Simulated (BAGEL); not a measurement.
# singlet [CuH2S2]+ at 4 levels

We compute a comparison of 4 runs (B3LYP/6-31G*, B3LYP/def2-SVP, PBE0/def2-SVP, RI-MP2/def2-SVP) of singlet [CuH2S2]+. 

The results are computed with BAGEL 1.2.2.

6 further runs of the same task are left out: 5 that didn't finish, 1 set aside as unsound or not needed.

## 1. Starting point

[CuH2S2]+: 5 atoms, total charge +1, spin state singlet. SMILES of the parent species: `[SH][Cu][SH]`. Geometry: a GFN2-xTB relaxation, a rough one for these elements and not checked as a minimum. This is one conformer, not always the lowest. That shape belongs to the parent species and isn't relaxed for this state.

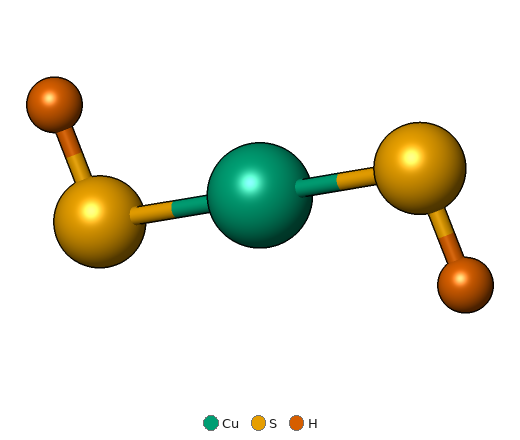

The structure, seen from a chosen angle (copper teal, sulfur amber, hydrogen orange).

## 2. A single-point energy at B3LYP/6-31G(d) (density fitting with qzvpp-jkfit, spherical functions) (run 1)

File input.json:

```json
{ "bagel": [

{
  "title": "molecule",
  "basis": "6-31gs.json",
  "df_basis": "qzvpp-jkfit",
  "angstrom": true,
  "geometry": [
    { "atom": "Cu", "xyz": [       0.002730,      -0.001310,       0.000490 ] },
    { "atom": "S", "xyz": [      -0.039620,       0.032140,       2.155150 ] },
    { "atom": "H", "xyz": [       1.176740,       0.516730,       2.354720 ] },
    { "atom": "S", "xyz": [       0.039990,      -0.034020,      -2.155650 ] },
    { "atom": "H", "xyz": [      -1.179840,      -0.513540,      -2.354710 ] }
  ]
},

{ "title": "ks", "xc_func": "b3lyp", "charge": 1 },

{ "title": "print", "file": "orbitals.molden", "orbitals": true }

]}
```

The basis set 6-31G* is read from a file made from the Basis Set Exchange's data (not shown).

Launch:

```
$ BAGEL_NUM_THREADS=1 BAGEL input.json > input.out
```

What it wrote:

```text
* using 1 threads per process

  ===============================================================
  ===============================================================

  *** Geometry ***

  { "atom" : "Cu", "xyz" : [      0.005159,     -0.002476,      0.000926 ] },
  { "atom" : "S", "xyz" : [     -0.074871,      0.060736,      4.072643 ] },
  { "atom" : "H", "xyz" : [      2.223716,      0.976478,      4.449776 ] },
  { "atom" : "S", "xyz" : [      0.075570,     -0.064288,     -4.073588 ] },
  { "atom" : "H", "xyz" : [     -2.229574,     -0.970450,     -4.449757 ] },

  Number of auxiliary basis functions:      556

  Since a DF basis is specified, we compute 2- and 3-index integrals:
    o Being stored without compression. Storage requirement is 0.024 GB

  Number of basis functions:       74
  Number of electrons      :       63

    * METHOD: MOLECULE                             0.28

  *** Kohn-Sham DFT ***

    * Removing 7627 points whose weight is below 1.00e-10
    * Grid points: 66903

  === Nuclear Repulsion ===
   287.1189648443

       - DIIS with orbital gradients will be used.

  === KS iteration (b3lyp / 6-31gs.json) ===
      0      -2356.96935971          0.12539368           0.24
      1      -2245.37374429          0.18483828           0.23
      2      -2115.43915638          0.16727392           0.23
[... 24 lines of this table left out ...]
     27      -2437.52373226          0.00000001           0.23
    * SCF iteration converged.

    * Permanent dipole moment:
           (    0.000174,    -0.001127,    -0.000473) a.u.

    * METHOD: KS                                   6.69

    * METHOD: PRINT                                0.01

  ===============================================================
```

Wall time 7.2 s (1 thread of Arm Neoverse V2, shared host); peak memory 0.3 GiB.

## 3. The energy at B3LYP/def2-SVP (density fitting with qzvpp-jkfit) (run 2)

File job.json:

```json
{ "bagel": [

{
  "title": "molecule",
  "basis": "svp",
  "df_basis": "qzvpp-jkfit",
  "angstrom": true,
  "geometry": [
    { "atom": "Cu", "xyz": [       0.002730,      -0.001310,       0.000490 ] },
    { "atom": "S", "xyz": [      -0.039620,       0.032140,       2.155150 ] },
    { "atom": "H", "xyz": [       1.176740,       0.516730,       2.354720 ] },
    { "atom": "S", "xyz": [       0.039990,      -0.034020,      -2.155650 ] },
    { "atom": "H", "xyz": [      -1.179840,      -0.513540,      -2.354710 ] }
  ]
},

{ "title": "ks", "xc_func": "b3lyp", "charge": 1 },

{ "title": "print", "file": "orbitals.molden", "orbitals": true }

]}
```

Launch:

```
$ BAGEL_NUM_THREADS=1 BAGEL job.json > job.out
```

What it wrote:

```text
* using 1 threads per process

  ===============================================================
  ===============================================================

  *** Geometry ***

  { "atom" : "Cu", "xyz" : [      0.005159,     -0.002476,      0.000926 ] },
  { "atom" : "S", "xyz" : [     -0.074871,      0.060736,      4.072643 ] },
  { "atom" : "H", "xyz" : [      2.223716,      0.976478,      4.449776 ] },
  { "atom" : "S", "xyz" : [      0.075570,     -0.064288,     -4.073588 ] },
  { "atom" : "H", "xyz" : [     -2.229574,     -0.970450,     -4.449757 ] },

  Number of auxiliary basis functions:      556

  Since a DF basis is specified, we compute 2- and 3-index integrals:
    o Being stored without compression. Storage requirement is 0.026 GB

  Number of basis functions:       77
  Number of electrons      :       63

    * METHOD: MOLECULE                             0.24

  *** Kohn-Sham DFT ***

    * Removing 7627 points whose weight is below 1.00e-10
    * Grid points: 66903

  === Nuclear Repulsion ===
   287.1189648443

       - DIIS with orbital gradients will be used.

  === KS iteration (b3lyp / svp) ===
      0      -2260.05195436          0.11481164           0.26
      1      -2244.87715684          0.17597561           0.24
      2      -2048.46723046          0.16316032           0.24
[... 23 lines of this table left out ...]
     26      -2437.39028603          0.00000000           0.26
    * SCF iteration converged.

    * Permanent dipole moment:
           (    0.000731,    -0.001185,     0.000285) a.u.

    * METHOD: KS                                   7.01

    * METHOD: PRINT                                0.01

  ===============================================================
```

Wall time 7.5 s (1 thread of Arm Neoverse V2, shared host); peak memory 0.3 GiB.

Run 3 isn't shown in full; the table further down has it.

## 4. A single-point energy at RI-MP2/def2-SVP (density fitting with qzvpp-jkfit) (run 4)

input.json: that of step 2 with these lines changed.

```diff
@@ -4,3 +4,3 @@
   "title": "molecule",
-  "basis": "6-31gs.json",
+  "basis": "svp",
   "df_basis": "qzvpp-jkfit",
@@ -16,5 +16,12 @@
 
-{ "title": "ks", "xc_func": "b3lyp", "charge": 1 },
+{
+  "title": "hf",
+  "charge": 1
+},
 
-{ "title": "print", "file": "orbitals.molden", "orbitals": true }
+{
+  "title": "mp2",
+  "charge": 1,
+  "ncore": 15
+}
```

Launch:

```
$ BAGEL_NUM_THREADS=1 BAGEL input.json > input.out
```

What it wrote:

```text
* using 1 threads per process

  ===============================================================
  ===============================================================

  *** Geometry ***

[... 29 lines left out ...]
    * SCF iteration converged.
[... 1 line left out ...]
    * Permanent dipole moment:
[... 2 lines left out ...]
    * METHOD: HF                                   2.01

  *** RHF ***

  === Nuclear Repulsion ===
   287.1189648443

      * DIIS with orbital gradients will be used.

  === RHF iteration (svp) ===
      0      -2434.29976074          0.00000001           0.08
    * SCF iteration converged.

    * Permanent dipole moment:
           (    0.000224,    -0.000724,     0.001008) a.u.

  === DF-MP2 calculation ===

    * freezing 15 orbitals
    * 3-index integral transformation done
    * assembly done

      MP2 correlation energy:   -0.7733324560      0.03

      MP2 total energy:       -2435.0730931978

    * METHOD: MP2                                  0.20

  ===============================================================
```

Run time: 2.6 s. Hardware: 1 thread of Arm Neoverse V2, shared host; peak memory 0.13 GiB.

## 5. All runs side by side

```
run                                                                 level  frozen core orbitals   energy (Eh)  HOMO energy (eV)  LUMO energy (eV)  HOMO–LUMO gap (eV)  wall time
  1  B3LYP/6-31G* (density fitting with qzvpp-jkfit, spherical functions)                     –  -2437.523732            -13.39            -11.61                1.78      7.2 s
  2                     B3LYP/def2-SVP (density fitting with qzvpp-jkfit)                     –  -2437.390286            -13.37            -11.85                1.52      7.5 s
  3                      PBE0/def2-SVP (density fitting with qzvpp-jkfit)                     –  -2436.775605            -13.57            -11.82                1.75      7.5 s
  4                    RI-MP2/def2-SVP (density fitting with qzvpp-jkfit)                    15  -2435.073093                 –                 –                   –      2.6 s
```

## 6. Outcome

```
                                           quantity           value
                                run 4: total energy  -2435.07309 Eh
run 4: correlation energy (15 core orbitals frozen)      -773.3 mEh
```

Over runs 1, 2, 3 the HOMO–LUMO gap runs from 1.52 eV (B3LYP/def2-SVP) to 1.78 eV (B3LYP/6-31G*). Totals of different functionals can't be ranked against each other. All runs together took 25 s, the longest 7.5 s.
